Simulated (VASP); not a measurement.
# How biaxial strain in the (111) plane changes BAs (F-43m)

Wanted: the response of BAs to biaxial strain in the (111) plane, as a table, with a fit that predicts a row left out.

Main program and level: VASP 6.6.1; LDA; plane waves and PAW (B, As), in the first sound run; inputs show where later runs differ.

### 1. The starting structure

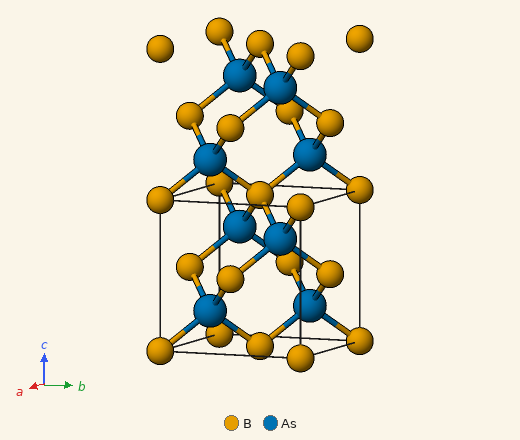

Start, viewed slightly off an axis; boron orange, arsenic blue. 1×1×2 cells are drawn. This picture shows the conventional cell, with its axes. Bonds to atoms that aren't drawn are left out. Some periodic images of atoms are drawn too.

### 2. Relax the crystal, LDA

The series starts from the cell that this level prefers, so that zero strain is near zero stress.

This step took 2 runs in a row; the last is shown.

Level: LDA; plane waves and PAW (B, As).

The input, INCAR:

```
SYSTEM = BAs
PREC = Accurate
ENCUT = 480
EDIFF = 1E-07
NELM = 120
ISMEAR = 0
SIGMA = 0.02
LREAL = .FALSE.
ALGO = Normal
GGA = CA
NBANDS = 10
LASPH = .TRUE.
LORBIT = 11
LWAVE = .FALSE.
LCHARG = .FALSE.
KPAR = 8
IBRION = 2
NSW = 40
ISIF = 3
EDIFFG = -0.005
POTIM = 0.4
```

The input, POSCAR:

```
BAs
1.0
    0.0000000000      2.3711864422      2.3711864422
    2.3711864422      0.0000000000      2.3711864422
    2.3711864422      2.3711864422      0.0000000000
B As
1 1
Direct
    0.0000000000      0.0000000000      0.0000000000
    0.2500000000      0.2500000000      0.2500000000
```

The input, KPOINTS:

```
Automatic mesh
0
Gamma
11 11 11
0 0 0
```

Potentials, in the order of the species: B and As (LDA family, release 64).

The run is started by

```
$ mpirun -np 8 vasp_std
```

What it wrote:

```text
[banner, memory and clock lines left out]
running    8 mpi-ranks, on    1 nodes
[...]
|                                                                             |
|           W    W    AA    RRRRR   N    N  II  N    N   GGGG   !!!           |
|           W    W   A  A   R    R  NN   N  II  NN   N  G    G  !!!           |
|           W    W  A    A  R    R  N N  N  II  N N  N  G       !!!           |
|           W WW W  AAAAAA  RRRRR   N  N N  II  N  N N  G  GGG   !            |
|           WW  WW  A    A  R   R   N   NN  II  N   NN  G    G                |
|           W    W  A    A  R    R  N    N  II  N    N   GGGG   !!!           |
|                                                                             |
|     For optimal performance we recommend to set                             |
|       NCORE = 2 up to number-of-cores-per-socket                            |
|     NCORE specifies how many cores store one orbital (NPAR=cpu/NCORE).      |
|     This setting can greatly improve the performance of VASP for DFT.       |
[...]
|     Unfortunately you need to use the default for GW and RPA                |
|     calculations (for HF NCORE is supported but not extensively tested      |
|     yet).                                                                   |
|                                                                             |

 LDA part: xc-table for (Slater(with rela. corr.)+CA(PZ))
 , standard interpolation
 POSCAR, INCAR and KPOINTS ok, starting setup
[...]
entering main loop
       N       E                     dE             d eps       ncg     rms          rms(c)
DAV:   1     0.116236973720E+02    0.11624E+02   -0.37856E+03  1120   0.671E+02
DAV:   2    -0.129845126788E+02   -0.24608E+02   -0.23448E+02  1546   0.106E+02
DAV:   3    -0.136938673855E+02   -0.70935E+00   -0.70778E+00  1340   0.180E+01
DAV:   4    -0.136959049852E+02   -0.20376E-02   -0.20375E-02  1350   0.105E+00
[...]
DAV:  11    -0.129262887899E+02   -0.13916E-05   -0.16086E-06  1362   0.929E-03    0.130E-02
DAV:  12    -0.129262886184E+02    0.17144E-06   -0.80753E-07  1244   0.399E-03    0.292E-03
DAV:  13    -0.129262886225E+02   -0.40220E-08   -0.29092E-08   710   0.126E-03
   1 F= -.12926289E+02 E0= -.12926289E+02  d E =-.129263E+02
[...]
reached required accuracy - stopping structural energy minimisation
```

Wall time 3.6 s (8 MPI ranks of Intel Xeon Platinum 8175M at 2.50GHz (Skylake/Cascade Lake), shared host); peak memory 1 GiB; 23 s of CPU time.

Lines that name or quote the potential files are left out of all logs, and their timing lines are given in words.

From OUTCAR (step 2):

```text
  Total        0.0001635      0.0001635      0.0001635     -0.0000000      0.0000000      0.0000000
  in kB        0.0098264      0.0098264      0.0098264     -0.0000000      0.0000000      0.0000000
  external PRESSURE =       0.0098264 kB  Pullay stress =       0.0000000 kB

 POSITION                                       TOTAL-FORCE (eV/Angst)
 -----------------------------------------------------------------------------------
      0.00000      0.00000      0.00000         0.000000      0.000000      0.000000
      1.18559      1.18559      1.18559        -0.000000     -0.000000     -0.000000
 -----------------------------------------------------------------------------------
    total drift:                                0.000000      0.000000      0.000000

  FREE ENERGIE OF THE ION-ELECTRON SYSTEM (eV)
  ---------------------------------------------------
  free  energy   TOTEN  =       -12.9262886225 eV

  energy  without entropy=      -12.9262886225  energy(sigma->0) =      -12.92628862

 reached required accuracy - stopping structural energy minimisation

[... 3 further parts left out ...]
[key lines of the parts left out:]
E-fermi :   6.5873
```

This run gave:

| Item | Value |
| --- | --- |
| energy(sigma→0) of the program | -12.9263 eV |
| stress, compression positive | 0.00 along [111], 0.00 across it (mean), GPa |
| volume | 26.664 Å³ |
| ionic steps | 1 |

### 3. Strain along the normal, LDA

One member in full: the plane is strained by 2 %, and the strain along the normal is moved by secant steps until the normal stress is under 0.012 GPa or five steps are spent; the atoms relax at each step.

This step took 2 runs, each at a new trial strain with the atoms of the one before; the last is shown.

Level: LDA; plane waves and PAW (B, As); cell typed or built by script.

INCAR: that of step 2 with these lines changed.

```diff
@@ -15,7 +15,7 @@
 LCHARG = .FALSE.
-KPAR = 8
-IBRION = 2
-NSW = 40
-ISIF = 3
-EDIFFG = -0.005
-POTIM = 0.4
+KPAR = 2
+IBRION = 1
+NSW = 25
+ISIF = 2
+EDIFFG = -0.004
+POTIM = 0.3
```

The input, POSCAR:

```
BAs
1.0
   -0.0391723750      2.3794377960      2.3794377960
    2.3794377960     -0.0391723750      2.3794377960
    2.3794377960      2.3794377960     -0.0391723750
B As
1 1
Direct
    0.9991093207      0.9991093207      0.9991093207
    0.2508906793      0.2508906793      0.2508906793
```

KPOINTS is that of step 2.

The run is started by

```
$ mpirun -np 2 vasp_std
```

What it wrote:

```text
[banner, memory and clock lines left out]
running    2 mpi-ranks, on    1 nodes
[...]
LDA part: xc-table for (Slater(with rela. corr.)+CA(PZ))
 , standard interpolation
 POSCAR, INCAR and KPOINTS ok, starting setup
[...]
entering main loop
       N       E                     dE             d eps       ncg     rms          rms(c)
DAV:   1     0.101425022066E+02    0.10143E+02   -0.35981E+03  2920   0.655E+02
DAV:   2    -0.129298546985E+02   -0.23072E+02   -0.22044E+02  4128   0.104E+02
DAV:   3    -0.135958074511E+02   -0.66595E+00   -0.66454E+00  3442   0.172E+01
DAV:   4    -0.135979018327E+02   -0.20944E-02   -0.20942E-02  3638   0.107E+00
[...]
DAV:  11    -0.129019129850E+02   -0.14130E-05   -0.16811E-06  3518   0.969E-03    0.117E-02
DAV:  12    -0.129019128492E+02    0.13576E-06   -0.71954E-07  3224   0.383E-03    0.213E-03
DAV:  13    -0.129019128527E+02   -0.34630E-08   -0.37678E-08  1806   0.128E-03
   1 F= -.12901913E+02 E0= -.12901913E+02  d E =-.129019E+02
 BRION: g(F)=  0.102E-03 g(S)=  0.000E+00
[...]
N       E                     dE             d eps       ncg     rms          rms(c)
DAV:   1    -0.129019645388E+02   -0.51690E-04   -0.20338E-03  2966   0.295E-01    0.949E-03
DAV:   2    -0.129019665828E+02   -0.20441E-05   -0.32526E-05  3648   0.401E-02    0.479E-03
DAV:   3    -0.129019662020E+02    0.38080E-06   -0.70945E-07  3454   0.509E-03    0.134E-03
DAV:   4    -0.129019661904E+02    0.11651E-07   -0.70786E-08  2070   0.180E-03
   2 F= -.12901966E+02 E0= -.12901966E+02  d E =-.533377E-04
 BRION: g(F)=  0.167E-06 g(S)=  0.000E+00 retain N=  1 mean eig= 1.04
 eig:   1.042
 reached required accuracy - stopping structural energy minimisation
```

Elapsed: 15 s, on 2 MPI ranks; peak memory 0.29 GiB; 28 s of CPU time.

OUTCAR, selected parts (step 3):

```text
  Total       -0.8135841     -0.8135841     -0.8135841      0.4061253      0.4061253      0.4061253
  in kB      -47.2135425    -47.2135425    -47.2135425     23.5680787     23.5680787     23.5680787
  external PRESSURE =     -47.2135425 kB  Pullay stress =       0.0000000 kB

 POSITION                                       TOTAL-FORCE (eV/Angst)
 -----------------------------------------------------------------------------------
      4.71620      4.71620      4.71620         0.000980      0.000980      0.000980
      1.18343      1.18343      1.18343        -0.000980     -0.000980     -0.000980
 -----------------------------------------------------------------------------------
    total drift:                                0.000117      0.000117      0.000117

  FREE ENERGIE OF THE ION-ELECTRON SYSTEM (eV)
  ---------------------------------------------------
  free  energy   TOTEN  =       -12.9019661904 eV

  energy  without entropy=      -12.9019661904  energy(sigma->0) =      -12.90196619

[... 1 part as in an earlier step ...]

[... 3 further parts left out ...]
[key lines of the parts left out:]
E-fermi :   6.2909
```

This run gave:

| Property | Result |
| --- | --- |
| energy(sigma→0) of the program | -12.9020 eV |
| stress, compression positive | -0.01 along [111], -7.08 across it (mean), GPa |
| ionic steps | 2 |

### 4. Band edges, TB-mBJ with spin-orbit coupling

Short lines in KPOINTS_OPT sample the zone centre along and across the axis, for masses, and the other valleys.

Level: TB-mBJ, spin-orbit coupling; plane waves and PAW (B, As); cell typed or built by script.

The input, INCAR:

```
SYSTEM = BAs
PREC = Accurate
ENCUT = 480
EDIFF = 1E-06
NELM = 150
ISMEAR = 0
SIGMA = 0.02
LREAL = .FALSE.
ALGO = Normal
METAGGA = MBJ
LASPH = .TRUE.
LNONCOLLINEAR = .TRUE.
MAGMOM = 0 0 0 0 0 0
NBANDS = 18
GGA_COMPAT = .FALSE.
LSORBIT = .TRUE.
LWAVE = .FALSE.
LCHARG = .FALSE.
KPAR = 2
```

The input, POSCAR:

```
BAs
1.0
   -0.0391723750      2.3794377960      2.3794377960
    2.3794377960     -0.0391723750      2.3794377960
    2.3794377960      2.3794377960     -0.0391723750
B As
1 1
Direct
    0.9992576960      0.9992576960      0.9992576960
    0.2507423040      0.2507423040      0.2507423040
```

The input, KPOINTS:

```
Automatic mesh
0
Gamma
9 9 9
0 0 0
```

The input, KPOINTS_OPT:

```
Line mode
6
Line-mode
Reciprocal
  0.00000000   0.00000000   0.00000000
  0.02168424   0.02168424   0.02168424

  0.00000000   0.00000000   0.00000000
 -0.01360946   0.01360946   0.00000000

  0.31000000   0.31000000   0.00000000
  0.50000000   0.50000000   0.00000000

  0.00000000   0.31000000   0.31000000
  0.00000000   0.50000000   0.50000000

  0.45000000   0.45000000   0.45000000
  0.50000000   0.50000000   0.50000000

  0.45000000   0.00000000   0.00000000
  0.50000000   0.00000000   0.00000000

  0.42500000   0.42500000   0.00000000
  0.42468828   0.44393496   0.01893496

  0.50000000   0.50000000   0.50000000
  0.48639054   0.51360946   0.50000000
```

The run is started by

```
$ mpirun -np 2 vasp_ncl
```

What it wrote:

```text
[banner, memory and clock lines left out]
running    2 mpi-ranks, on    1 nodes
[...]
|                                                                             |
|               ----> ADVICE to this user running VASP <----                  |
|                                                                             |
|     You enforced a specific xc type in the INCAR file but a different       |
|     [... a line on the potential file left out ...]
|     I HOPE YOU KNOW WHAT YOU ARE DOING!                                     |
|                                                                             |

 LDA part: xc-table for (None), standard interpolation
 POSCAR, INCAR and KPOINTS ok, starting setup
[...]
entering main loop
       N       E                     dE             d eps       ncg     rms          rms(c)
DAV:   1    -0.828994573673E+01   -0.82899E+01   -0.31560E+03  5940   0.738E+02
DAV:   2    -0.348315883477E+02   -0.26542E+02   -0.24371E+02  8242   0.131E+02
DAV:   3    -0.360006260546E+02   -0.11690E+01   -0.11583E+01  7232   0.247E+01
DAV:   4    -0.360053602924E+02   -0.47342E-02   -0.47325E-02  6962   0.175E+00
[...]
DAV:  32    -0.330348886276E+02    0.83480E-05   -0.10875E-11  3018   0.316E-05    0.878E-06
DAV:  33    -0.330348850297E+02    0.35979E-05   -0.77834E-12  3018   0.262E-05    0.465E-06
DAV:  34    -0.330348842688E+02    0.76093E-06   -0.19320E-12  3018   0.128E-05
   1 F= -.33034884E+02 E0= -.33034884E+02  d E =-.118696E-23  mag=     0.0000     0.0000     0.0000
 Start KPOINTS_OPT (optional k-point list driver)
k-point batch [1-48\48]
       N       E                     dE             ncg
DAV:   1     0.175669104780E+04   -0.78311E+04     1728
DAV:   2     0.324375267436E+03   -0.14323E+04     2430
DAV:   3     0.264542507325E+03   -0.59833E+02     2116
DAV:   4     0.264293741803E+03   -0.24877E+00     2004
DAV:   5     0.264292945268E+03   -0.79653E-03     1938
DAV:   6     0.264292941391E+03   -0.38770E-05     1804
DAV:   7     0.264292941314E+03   -0.77671E-07     1556
```

Elapsed: 3.7 min, on 2 MPI ranks; peak memory 0.69 GiB.

From OUTCAR (step 4):

```text
  LATTYP: Found a trigonal (rhomboedric) cell.
 ALAT       =     3.3652611971
 COS(alpha) =     0.4834716133

 Subroutine GETGRP returns: Found  6 space group operations
 (whereof  6 operations were pure point group operations)

The static configuration has the point symmetry C_3v.

 Found    165 irreducible k-points:

   k-points           NKPTS =    165   k-points in BZ     NKDIM =    165   number of bands    NBANDS=     18

   dimension x,y,z NGX =    24 NGY =   24 NGZ =   24
   dimension x,y,z NGXF=    48 NGYF=   48 NGZF=   48

   ENCUT  =  480.0 eV  35.28 Ry    5.94 a.u.   6.01  6.01  6.01*2*pi/ulx,y,z

   NELECT =       8.0000    total number of electrons

 E-fermi :   6.3299

 k-point     1 :       0.0000    0.0000    0.0000
  band No.  band energies     occupation
    ...
      4       5.8760      1.00000
      5       6.0464      1.00000
      6       6.0464      1.00000
      7       6.1972      1.00000
      8       6.1972      1.00000
      9       9.6212      0.00000
     10       9.6212      0.00000
     11       9.7703      0.00000
     12       9.7703      0.00000
     13      10.0023      0.00000
    ...

 k-point     2 :       0.1111    0.0000    0.0000
  band No.  band energies     occupation
    ...
      4       4.4325      1.00000
      5       5.6474      1.00000
      6       5.6514      1.00000
      7       5.8471      1.00000
      8       5.8527      1.00000
      9       9.9158      0.00000
     10       9.9766      0.00000
     11      10.1410      0.00000
     12      10.1673      0.00000
     13      10.4671      0.00000
    ...

  Total       10.8042538     10.8042538     10.8042538      0.3825131      0.3825131      0.3825131
  in kB      626.9875520    626.9875520    626.9875520     22.1978258     22.1978258     22.1978258
  external PRESSURE =     626.9875520 kB  Pullay stress =       0.0000000 kB

 POSITION                                       TOTAL-FORCE (eV/Angst)
 -----------------------------------------------------------------------------------
      4.71620      4.71620      4.71620         0.194147      0.194147      0.194147
      1.18343      1.18343      1.18343        -0.194147     -0.194147     -0.194147
 -----------------------------------------------------------------------------------
    total drift:                               -0.007561     -0.007561     -0.007561

  FREE ENERGIE OF THE ION-ELECTRON SYSTEM (eV)
  ---------------------------------------------------
  free  energy   TOTEN  =       -33.0348842688 eV

  energy  without entropy=      -33.0348842688  energy(sigma->0) =      -33.03488427

 Spin-Orbit-Coupling matrix elements
 Ion:    1  E_soc:     -0.0000079
 Ion:    2  E_soc:     -0.0205142

[... 1 part as in an earlier step ...]

[... 7 further parts left out ...]
```

### 5. Band edges, r2SCAN with spin-orbit coupling

Short lines in KPOINTS_OPT sample the zone centre along and across the axis, for masses, and the other valleys.

Level: r2SCAN, spin-orbit coupling; plane waves and PAW (B, As); cell typed or built by script.

INCAR: that of step 4 with these lines changed.

```diff
@@ -4,3 +4,3 @@
 EDIFF = 1E-06
-NELM = 150
+NELM = 100
 ISMEAR = 0
@@ -9,3 +9,3 @@
 ALGO = Normal
-METAGGA = MBJ
+METAGGA = R2SCAN
 LASPH = .TRUE.
```

POSCAR is that of step 4.

KPOINTS is that of step 4.

KPOINTS_OPT is that of step 4.

The run is started by

```
$ mpirun -np 2 vasp_ncl
```

What it wrote:

```text
[banner, memory and clock lines left out]
running    2 mpi-ranks, on    1 nodes
[...]
[... a notice as in an earlier step ...]

 LDA part: xc-table for (None), standard interpolation
 POSCAR, INCAR and KPOINTS ok, starting setup
[...]
entering main loop
       N       E                     dE             d eps       ncg     rms          rms(c)
DAV:   1    -0.142163063296E+03   -0.14216E+03   -0.32409E+03  5940   0.753E+02
DAV:   2    -0.170668509389E+03   -0.28505E+02   -0.26213E+02  8368   0.138E+02
DAV:   3    -0.171982357189E+03   -0.13138E+01   -0.13016E+01  7100   0.269E+01
DAV:   4    -0.171988452949E+03   -0.60958E-02   -0.60923E-02  7052   0.211E+00
[...]
DAV:  10    -0.170386860413E+03   -0.45719E-04   -0.41099E-05  6618   0.609E-02    0.416E-02
DAV:  11    -0.170386866943E+03   -0.65296E-05   -0.61580E-06  6448   0.275E-02    0.939E-03
DAV:  12    -0.170386866641E+03    0.30132E-06   -0.46764E-07  5270   0.847E-03
   1 F= -.17038687E+03 E0= -.17038687E+03  d E =-.495350E-27  mag=     0.0000    -0.0000    -0.0000
 Start KPOINTS_OPT (optional k-point list driver)
k-point batch [1-48\48]
       N       E                     dE             ncg
DAV:   1     0.168920074918E+04   -0.78986E+04     1728
DAV:   2     0.219909962663E+03   -0.14693E+04     2466
DAV:   3     0.156462638080E+03   -0.63447E+02     2076
DAV:   4     0.156186851249E+03   -0.27579E+00     1970
DAV:   5     0.156185961090E+03   -0.89016E-03     1904
DAV:   6     0.156185956609E+03   -0.44811E-05     1934
DAV:   7     0.156185956554E+03   -0.55029E-07     1516
```

It took 4.8 min on 2 MPI ranks; peak memory 0.64 GiB.

[end of part 1 of 2]

[Lines on the potential files, build, host, timing and source positions are cut from VASP's logs without a mark.]

[Logs are printed without paths, hosts, clocks, repeated set-up lines and the standing remarks that a program may print on its own settings, such as how far it seeks lower states.]

[Hosts, paths, dates, database ids (printed as entryN), source tags and the programs' standing remarks are cut or masked in the printed files.]

[In band tables of VASP the shares of atoms and orbitals are scaled to a sum of 1 inside the atoms' spheres.]
